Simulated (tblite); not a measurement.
**Geometry relaxation, with input and output: C3H12BGeN (part 2 of 2)**

C3H12BGeN, SMILES C[C]1(C)[NH2+][BH2-][GeH2]1; GFN2-xTB geometry optimisation, gas phase (tblite 0.8.0). It belongs to a series of runs on one base structure; here: C replaced by Ge.

Geometry of the input (Å):
```
C  -1.2973  1.0828  -0.7425
C  -0.3787  0.1119  -0.0419
C  -1.1171  -0.8993  0.8388
N  0.5552  -0.4770  -0.9793
B  1.6578  -0.8298  0.0159
Ge 1.1331  0.9443  0.8196
H  -2.3380  0.6864  -0.6076
H  -1.0866  1.1366  -1.8336
H  -1.2357  2.0696  -0.2511
H  -1.2776  -0.4916  1.8599
H  -0.6256  -1.8733  0.8450
H  -2.1143  -1.0640  0.3308
H  0.8890  0.2766  -1.6092
H  0.1075  -1.2664  -1.4764
H  1.4533  -1.7003  0.7673
H  2.7592  -0.8292  -0.3851
H  1.7888  2.1235  0.0828
H  1.1182  1.0054  2.3549
```

### Trajectory as extended XYZ, continued
```
18
Properties=species:S:1:pos:R:3:forces:R:3 step=54 energy=-506.51615
C    -1.2114    1.1401   -0.7448    0.0470  -0.0380   0.0170
C    -0.3360    0.1749    0.0373    0.0540   0.0150  -0.0460
C    -1.2015   -0.7324    0.8893    0.0460   0.0720  -0.0550
N     0.4281   -0.6982   -0.9195    0.0600  -0.0260  -0.0100
B     1.8692   -0.8694   -0.2142   -0.0810   0.0420   0.0240
Ge    1.3917    0.8085    0.9484   -0.0140  -0.1080  -0.0760
H    -2.0668    0.6327   -1.1961   -0.0450   0.0100  -0.0630
H    -0.6434    1.6340   -1.5328    0.0440   0.0410   0.0040
H    -1.5836    1.9135   -0.0803   -0.0500   0.0180   0.0520
H    -1.8202   -0.1329    1.5496   -0.0200   0.0150   0.0580
H    -0.5872   -1.3880    1.5011    0.0150  -0.0540  -0.0010
H    -1.8574   -1.3375    0.2557   -0.0520  -0.0500   0.0950
H     0.5469   -0.1923   -1.7919    0.0590   0.0250  -0.0350
H    -0.0560   -1.5693   -1.1399    0.0150  -0.0040   0.0340
H     1.8948   -1.8532    0.4380   -0.0220  -0.0280   0.0230
H     2.7499   -0.7800   -0.9962   -0.0140   0.0450  -0.0120
H     1.4503    2.2883    0.5635   -0.0120   0.0120  -0.0150
H     1.0240    0.9675    2.4211   -0.0290   0.0140   0.0050
18
Properties=species:S:1:pos:R:3:forces:R:3 step=63 energy=-506.52972
C    -1.2032    1.1421   -0.7608    0.0170  -0.0400   0.0540
C    -0.3460    0.1699    0.0319    0.0360  -0.0170  -0.0550
C    -1.1947   -0.7286    0.9114    0.0280   0.0380  -0.0460
N     0.4236   -0.6993   -0.9250    0.0120  -0.0300  -0.0130
B     1.8541   -0.8747   -0.2165   -0.0130   0.0260   0.0220
Ge    1.3804    0.7976    0.9432   -0.0270  -0.0030  -0.0320
H    -2.0129    0.6414   -1.2994    0.0100  -0.0100  -0.0090
H    -0.5890    1.6887   -1.4784   -0.0280   0.0250   0.0260
H    -1.6428    1.8687   -0.0836   -0.0340   0.0200   0.0140
H    -1.7782   -0.1252    1.6008    0.0140   0.0420   0.0270
H    -0.5575   -1.3864    1.4982    0.0150  -0.0400   0.0110
H    -1.8886   -1.3416    0.3294   -0.0170   0.0030  -0.0430
H     0.5626   -0.1822   -1.7889   -0.0210  -0.0110  -0.0010
H    -0.0504   -1.5708   -1.1591   -0.0560  -0.0130   0.0060
H     1.8801   -1.8597    0.4350    0.0080  -0.0220  -0.0100
H     2.7247   -0.7697   -1.0073    0.0570  -0.0100   0.0230
H     1.4313    2.2748    0.5473    0.0120   0.0200  -0.0030
H     0.9976    0.9612    2.4100   -0.0150   0.0220   0.0280
18
Properties=species:S:1:pos:R:3:forces:R:3 step=72 energy=-506.53719
C    -1.2105    1.1373   -0.7637   -0.0090  -0.0100   0.0360
C    -0.3410    0.1698    0.0197    0.0120   0.0060  -0.0150
C    -1.1790   -0.7243    0.9114   -0.0020   0.0230  -0.0230
N     0.4250   -0.7033   -0.9358    0.0100   0.0170   0.0170
B     1.8484   -0.8883   -0.2044   -0.0110   0.0270   0.0000
Ge    1.3745    0.8003    0.9386    0.0160  -0.0080  -0.0050
H    -1.9793    0.6248   -1.3508    0.0270   0.0050  -0.0030
H    -0.5998    1.7462   -1.4322   -0.0100  -0.0250  -0.0060
H    -1.7076    1.8158   -0.0752   -0.0210  -0.0060   0.0230
H    -1.7052   -0.1123    1.6379   -0.0310   0.0140   0.0400
H    -0.5433   -1.4180    1.4575    0.0280  -0.0160  -0.0010
H    -1.9189   -1.2993    0.3482   -0.0270   0.0020  -0.0430
H     0.5697   -0.1834   -1.7974    0.0150  -0.0140   0.0070
H    -0.0682   -1.5643   -1.1746    0.0180   0.0000   0.0190
H     1.8610   -1.8766    0.4440   -0.0120   0.0200  -0.0010
H     2.7429   -0.7847   -0.9685    0.0000  -0.0180  -0.0280
H     1.4377    2.2765    0.5308    0.0170  -0.0200  -0.0140
H     0.9849    0.9902    2.4029   -0.0210   0.0040   0.0000
18
Properties=species:S:1:pos:R:3:forces:R:3 step=81 energy=-506.53967
C    -1.2192    1.1338   -0.7598   -0.0100  -0.0010   0.0070
C    -0.3369    0.1759    0.0198    0.0010   0.0020  -0.0120
C    -1.1750   -0.7229    0.9072    0.0040   0.0040  -0.0120
N     0.4317   -0.6952   -0.9354   -0.0020   0.0070   0.0110
B     1.8476   -0.8890   -0.1944   -0.0090  -0.0100  -0.0080
Ge    1.3790    0.8029    0.9396    0.0030   0.0040  -0.0110
H    -1.9731    0.6081   -1.3549    0.0170   0.0110   0.0020
H    -0.6206    1.7590   -1.4241    0.0000  -0.0090   0.0110
H    -1.7357    1.7934   -0.0667   -0.0020  -0.0010  -0.0020
H    -1.6749   -0.1218    1.6630    0.0010  -0.0100   0.0000
H    -0.5394   -1.4444    1.4177   -0.0130  -0.0040   0.0030
H    -1.9384   -1.2636    0.3394    0.0000  -0.0070   0.0000
H     0.5868   -0.1749   -1.7950   -0.0080  -0.0090   0.0140
H    -0.0603   -1.5560   -1.1768    0.0070   0.0100  -0.0020
H     1.8385   -1.8732    0.4601    0.0120   0.0030   0.0000
H     2.7465   -0.8075   -0.9572   -0.0030  -0.0010   0.0020
H     1.4582    2.2702    0.5086    0.0080   0.0030  -0.0050
H     0.9765    1.0114    2.3973   -0.0050   0.0090   0.0020
18
Properties=species:S:1:pos:R:3:forces:R:3 step=90 energy=-506.54004
C    -1.2179    1.1351   -0.7566   -0.0030  -0.0050  -0.0030
C    -0.3368    0.1753    0.0214   -0.0010   0.0010  -0.0040
C    -1.1763   -0.7242    0.9069    0.0020   0.0020  -0.0050
N     0.4306   -0.6968   -0.9334   -0.0030   0.0030   0.0070
B     1.8473   -0.8897   -0.1952    0.0050  -0.0060  -0.0040
Ge    1.3805    0.8041    0.9381   -0.0060   0.0000  -0.0080
H    -1.9629    0.6113   -1.3637    0.0020   0.0010   0.0010
H    -0.6162    1.7679   -1.4102    0.0030   0.0030   0.0040
H    -1.7445    1.7862   -0.0630    0.0050  -0.0010  -0.0020
H    -1.6757   -0.1242    1.6635   -0.0070  -0.0030   0.0060
H    -0.5441   -1.4485    1.4170    0.0050  -0.0040   0.0050
H    -1.9396   -1.2635    0.3379   -0.0060  -0.0010  -0.0070
H     0.5834   -0.1783   -1.7943   -0.0010  -0.0020   0.0060
H    -0.0613   -1.5580   -1.1728    0.0000   0.0030  -0.0010
H     1.8451   -1.8734    0.4602   -0.0040   0.0030  -0.0030
H     2.7439   -0.8067   -0.9603    0.0020   0.0030   0.0010
H     1.4662    2.2701    0.5005   -0.0030  -0.0090  -0.0010
H     0.9698    1.0197    2.3924    0.0080   0.0100   0.0070
18
Properties=species:S:1:pos:R:3:forces:R:3 step=99 energy=-506.54029
C    -1.2169    1.1357   -0.7545   -0.0030  -0.0010   0.0030
C    -0.3386    0.1739    0.0244    0.0030   0.0010  -0.0010
C    -1.1802   -0.7285    0.9053    0.0040   0.0020   0.0000
N     0.4299   -0.6967   -0.9306    0.0020   0.0040   0.0010
B     1.8472   -0.8901   -0.1939    0.0030  -0.0030   0.0030
Ge    1.3805    0.8038    0.9382   -0.0050   0.0050   0.0020
H    -1.9588    0.6136   -1.3669    0.0020   0.0030   0.0020
H    -0.6128    1.7722   -1.4026    0.0020  -0.0060   0.0060
H    -1.7464    1.7837   -0.0605   -0.0030   0.0010  -0.0010
H    -1.6810   -0.1333    1.6649   -0.0040   0.0010  -0.0050
H    -0.5488   -1.4553    1.4131    0.0030  -0.0010   0.0000
H    -1.9427   -1.2651    0.3320    0.0010   0.0040   0.0020
H     0.5835   -0.1762   -1.7900   -0.0030  -0.0030  -0.0030
H    -0.0624   -1.5572   -1.1718    0.0040   0.0030  -0.0040
H     1.8452   -1.8743    0.4599    0.0000  -0.0040   0.0000
H     2.7442   -0.8042   -0.9586   -0.0020  -0.0020  -0.0010
H     1.4694    2.2652    0.4870   -0.0040  -0.0020  -0.0060
H     0.9801    1.0390    2.3930    0.0000  -0.0020   0.0010
```

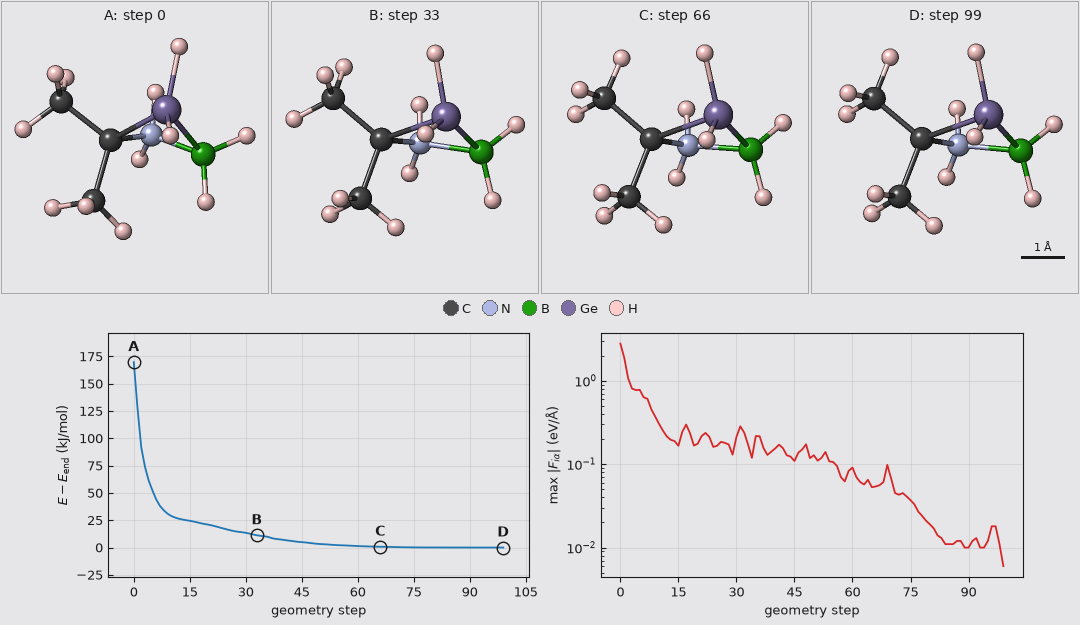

**Figure 1.** Frames of the relaxation (ball-and-stick view, seen at a tilt) above the curves, on which the letters mark them (steps are counted from 0).

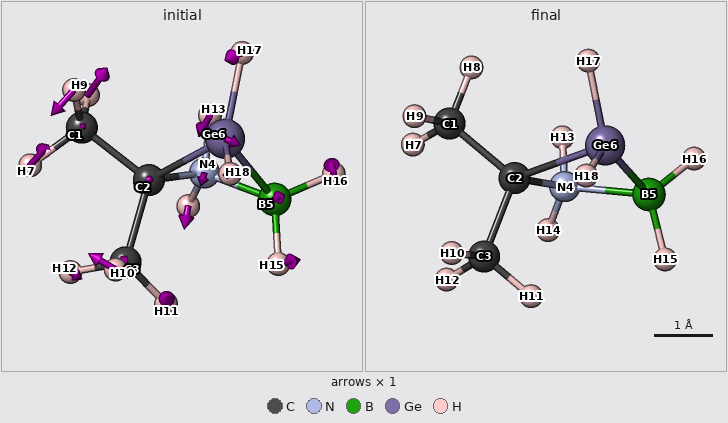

**Figure 2.** Before (left) and after (right) the relaxation, at one scale (ball-and-stick view, seen at a tilt). The pink arrows give the displacements, at true length. H8 moves most after the best rigid fit: 0.91 Å. By element the largest moves are H 0.91 Å, Ge 0.31 Å, B 0.29 Å, N 0.25 Å, C 0.19 Å. Distances before and after: C2–Ge6 1.929 → 2.046 Å, N4–B5 1.527 → 1.609 Å, B5–Ge6 2.017 → 2.090 Å, C2–N4 1.448 → 1.504 Å. Among the angles that change: B5–Ge6–H18 115.8° → 134.4°, H17–Ge6–H18 116.9° → 98.6°, B5–Ge6–H17 111.9° → 126.9°. Over 99 geometry steps the energy falls by 169.8 kJ/mol. Largest force component: 2.8 eV/Å at the start, 0.006 eV/Å at the end. (Atoms are counted from 1 in the order of the input.)

### Key numbers

```json
{"quantity": "outcome", "value": "converged"}
{"quantity": "total energy", "value": "−506.5403 eV"}
{"quantity": "hardware", "value": "1 CPU thread, shared host"}
{"quantity": "wall time", "value": "1.1 s"}
{"quantity": "peak memory", "value": "0.18 GiB"}
```

Hardware: one thread of Arm Neoverse N1. The machine was shared with other jobs.
